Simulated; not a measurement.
# I(V) of Os(0001) / 6.0 Å vacuum / Tc(0001), part 2 of 2

Wanted: I(V), the biased transmission and the potential profile of Os(0001) / 6.0 Å vacuum / Tc(0001).

unnamed code; plane-wave DFT, PBE, PAW files; density and current solved under bias between two reservoirs (Landauer), atoms on ideal sites; PAW set dft+soft_1.

So far: The starting structure; Current against voltage.

## 2. Current against voltage (continued)

Hartree potential energy less that at 0 V, planar mean against z:

| z (Å) | 0.8 V (eV) | -0.8 V (eV) | 1.6 V (eV) | -1.6 V (eV) |
| --- | --- | --- | --- | --- |
| 5 | 0.362 | -0.361 | 0.726 | -0.728 |
| 10 | 0.392 | -0.391 | 0.786 | -0.783 |
| 15 | 0.389 | -0.387 | 0.780 | -0.777 |
| 20 | 0.383 | -0.381 | 0.770 | -0.765 |
| 25 | 0.376 | -0.382 | 0.761 | -0.770 |
| 30 | 0.374 | -0.379 | 0.760 | -0.768 |
| 35 | -0.308 | 0.288 | -0.651 | 0.636 |
| 40 | -0.393 | 0.398 | -0.797 | 0.804 |
| 45 | -0.399 | 0.405 | -0.802 | 0.813 |
| 50 | -0.406 | 0.409 | -0.812 | 0.817 |
| 55 | -0.408 | 0.410 | -0.814 | 0.819 |
| 60 | -0.411 | 0.413 | -0.819 | 0.823 |
| 65 | -0.0809 | 0.0770 | -0.159 | 0.152 |

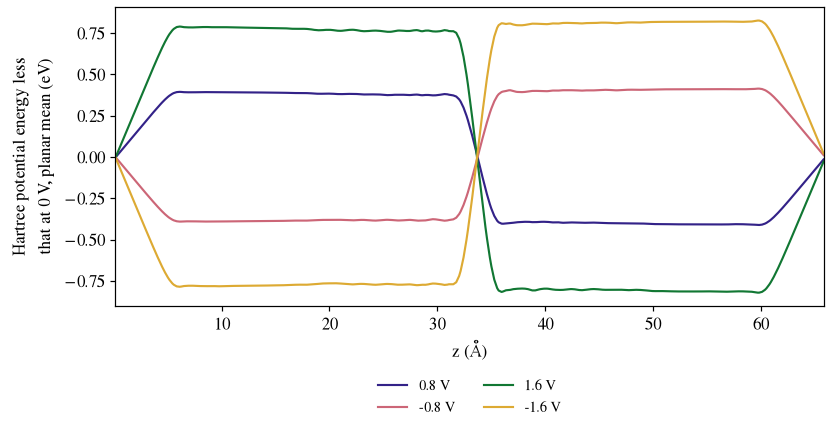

Hartree potential energy less that at 0 V, planar mean, plotted against z.

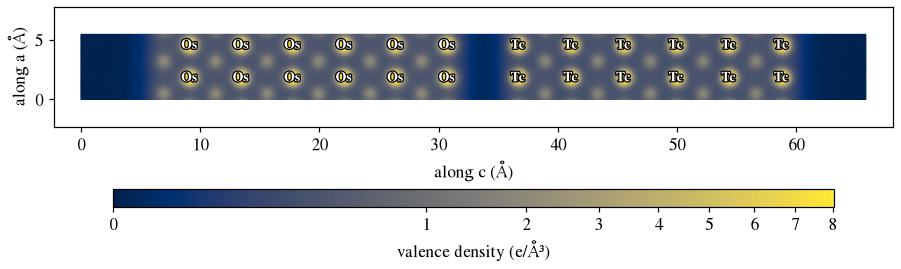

Valence density in the ca plane at fractional y = 0.333, with atoms of Os and Tc within 0.2 Å of it. It is the smooth field of the valence electrons, not physical close to the nuclei. The colour scale is stretched toward low values.

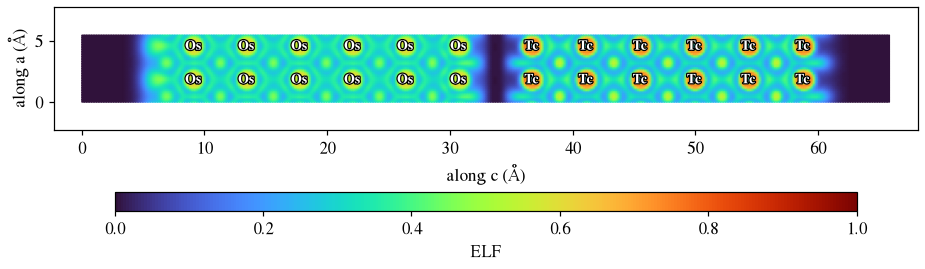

ELF in the ca plane at fractional y = 0.333, with atoms of Os and Tc within 0.2 Å of it. It is the smooth field of the valence electrons, not physical close to the nuclei.

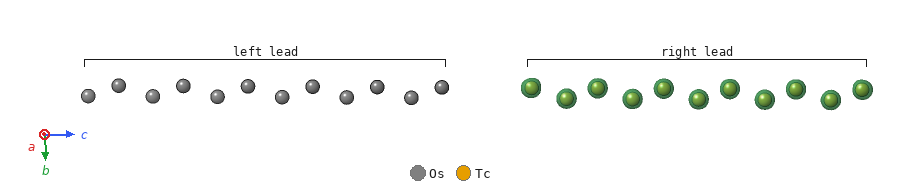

Surface of ELF = 0.68.

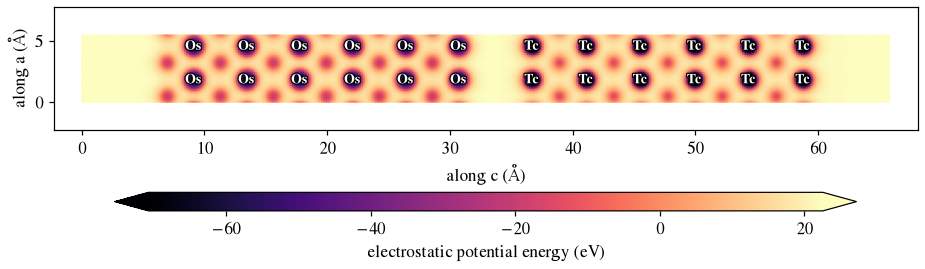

Electrostatic potential energy in the ca plane at fractional y = 0.333, with atoms of Os and Tc within 0.2 Å of it. With pseudopotentials it is smooth inside the atoms' cores, unlike the true potential.

The biased cycles converged, and the potential of a lead differs from one period to the next by at most 58 meV, more than the few hundredths of an eV wanted.

By hand: at 1.6 V the transmission averages 0.0178 per spin between −V/2 and V/2, so I ≈ G0 T V = 7.748×10⁻⁵ S × 0.0178 × 1.6 V = 2.2e-6 A, against 2.2e-6 A from the program's sum.

## 3. Differences of the sweep

This step: plane-wave DFT, PBE, PAW files; density and current solved under bias between two reservoirs (Landauer), differences of the sweep; PAW set dft+soft_1.

dI/dV by differences against bias:

| bias (V) | dI/dV by differences (G0 a cell) |
| --- | --- |
| -1.200 | 0.00762 |
| -0.400 | 0.0121 |
| 0.400 | 0.0238 |
| 1.200 | 0.0120 |

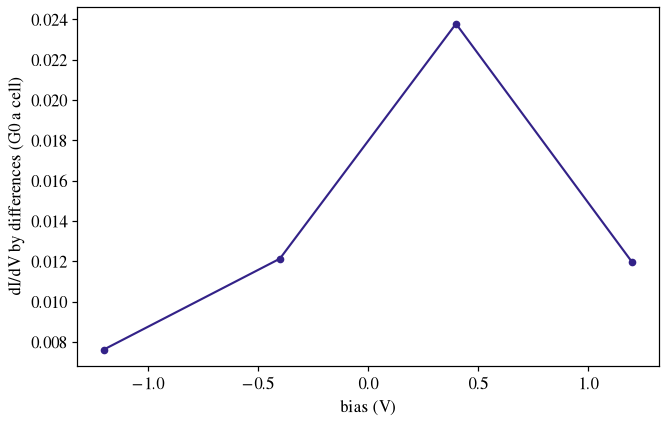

dI/dV by differences against bias.

Rectification, by row:

| \|V\| (V) | I(+V) / \|I(-V)\| |
| --- | --- |
| 0.8 | 1.961 |
| 1.6 | 1.81 |

## 4. Results

```json
{"conductance at 0 V": "1.5e13 S/m²", "current density at -1.6 V": "-1.89e13 A/m²", "current density at -0.8 V": "-1.16e13 A/m²", "current density at 0.8 V": "2.28e13 A/m²", "current density at 1.6 V": "3.42e13 A/m²", "voltage drop at 1.6 V": "1.57 V"}
```

The junction passes 3.4e13 A/m² at 1.6 V and has a conductance of 1.5e13 S/m² at 0 V. With 0.013 G0 per surface cell the junction is in the tunnelling regime. 98.0 % of the bias falls between the cuts in the two leads at 1.6 V, the rest at the reservoirs. From 0.8 to 1.6 V in size, I/V changes by a factor of 0.75 on the positive branch (sublinear) and 0.81 on the negative one (sublinear). The conductance at 0 V is 0.54 times I/V at 0.8 V: the window of that bias is wider than the energies solved at 0 V, so the cause isn't traced. The leads' potential fails to repeat by up to 58 meV, more than the few hundredths of an eV wanted. On every other k-point the current differs by up to 40 % (at -0.8 V), so the mesh isn't converged. Spin-orbit coupling is left out, which matters for Os.

Measured cost of a run of the study that this comes from (SCF and current under bias, PBE, Tc11Os12, 23 atoms, k-mesh 8×8×1, cutoff 500 eV): 24 min on 4 threads of Arm Neoverse V1, shared host.

[Logs are printed without paths, hosts, clocks, repeated set-up lines and the standing remarks that a program may print on its own settings, such as how far it seeks lower states.]

[Hosts, paths, dates, database ids (printed as entryN), source tags and the programs' standing remarks are cut or masked in the printed files.]
